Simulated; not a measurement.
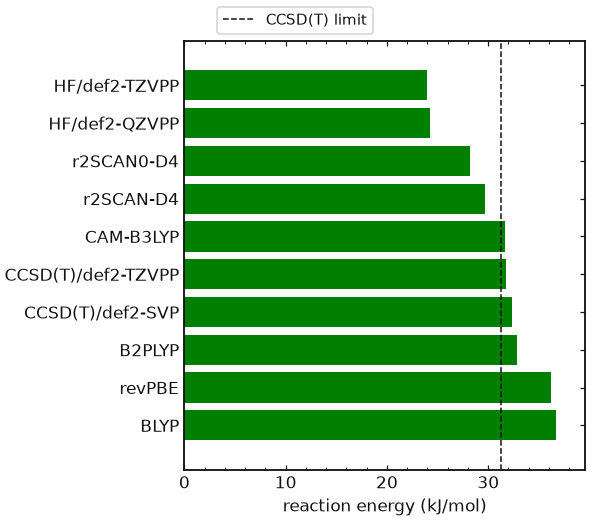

Electronic reaction energy of CH₄BBrS (CB(S)Br) + CH₅BOZn (CO[BH][ZnH]) → CH₄BBrOS (COB(S)Br) + CH₅BZn (C[BH][ZnH]) (SMILES in brackets) at several levels (functionals in def2-TZVPP unless a basis is named), isolated molecules at PBE0-D4 triple-zeta geometries, minima by their frequencies, no zero-point or thermal terms. The line is frozen-core CCSD(T) at the basis limit (MP2 extrapolated from triple and quadruple zeta, plus CCSD(T) less MP2 in a smaller set). Choice of cores on heavy atoms: Zn/Cu 3s3p. B2PLYP holds a correlation term that converges slowly with the basis, so part of the distance to the limit is basis error. No dispersion term is added to CAM-B3LYP, B2PLYP, revPBE and BLYP. The distance of CCSD(T)/def2-TZVPP and CCSD(T)/def2-SVP to the limit includes basis error.

Question: What range do the values span, the line included?

Answer: From 24.0 kJ/mol (HF/def2-TZVPP) to 36.7 kJ/mol (BLYP).

Question: What do zero-point energy and temperature add?

Answer: Zero-point change −3.0 kJ/mol; at 298.15 K and 1 bar the CCSD(T) limit plus thermal terms gives an enthalpy of reaction of 28.9 and a free energy of 28.6 kJ/mol (harmonic PBE0-D4 modes, ideal gas).

Known limits of this run: no scalar relativity up to krypton; outer-core shells are correlated without core-valence functions, which makes the correlated values less sure; one conformer of each flexible molecule.
